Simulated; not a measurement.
# Single-point calculation of Ta

Ta (Fd-3m, 2 atoms in the cell), set up with DFT, LDA, all-electron LAPW.

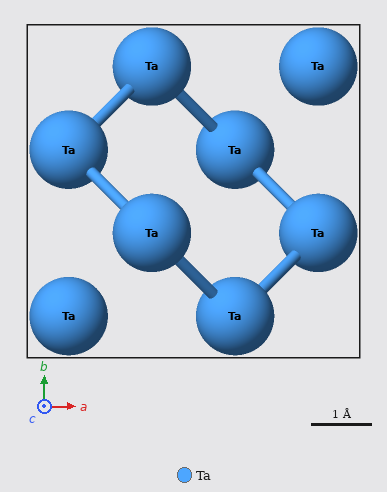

The input geometry (ball-and-stick view of the cell 4 times as large as that of the calculation, set on its symmetry axes, along the c axis). An atom can appear more than once, as a periodic image.

The input
```yaml
crystal:
  lattice:
    - [0.0, 2.8101395689, 2.8101395689]
    - [2.8101395689, 0.0, 2.8101395689]
    - [2.8101395689, 2.8101395689, 0.0]
  atoms:
    - { symbol: Ta, position: [-0.125, -0.125, -0.125] }
    - { symbol: Ta, position: [0.125, 0.125, 0.125] }
kpoints:
  mp_grid: { grid: [13, 13, 13] }
scf:
  occupations: { method: fermi_dirac, width: 0.08 }
  max_iter: 60
hamiltonian:
  xc: lda
  pseudopotentials: { kind: all_electron, lapw: { basis_error: 0.001 } }
output:
  forces: true
  stress: true
  eigenvalues: true
  populations: true
accuracy: 2.5
```

Launch command:
```bash
dft run input.yaml --threads 1 --pin off --max-ram 2048MiB --backend cpu --events-out ev --progress --plain --runs-dir out
```

Log
```
Error: YAML parse error: error: line 22 column 1: unknown variant `2.5`, expected one of low, medium, high
  --> <input>:22:1
   |
20 |   eigenvalues: true
21 |   populations: true
22 | accuracy: 2.5
   | ^ unknown variant `2.5`, expected one of low, medium, high
```

Outcome

| quantity | value |
| --- | --- |
| outcome | refused by the program |
| space group (tolerance 0.01 Å) | Fd-3m (227) |
| hardware | 1 thread of Arm Neoverse V2, 112 GiB of memory available, shared host |

Diagnosis

This input holds a deliberate fault: a value of the wrong type (`accuracy`). The program refused the input: “YAML parse error: error: line 22 column 1: unknown variant `2.5`, expected one of low, medium, high --> <input>:22:1 | 20 | eigenvalues: true 21 | populations: true 22 | accuracy: 2.5 | ^ unknown variant `2.5`, expected one of low, medium, high”

The run behind this (2 atoms in its input) lasted 0.02 s of wall time on one thread of Arm Neoverse V2. The machine was shared, so the time is rough. The program was a development build.
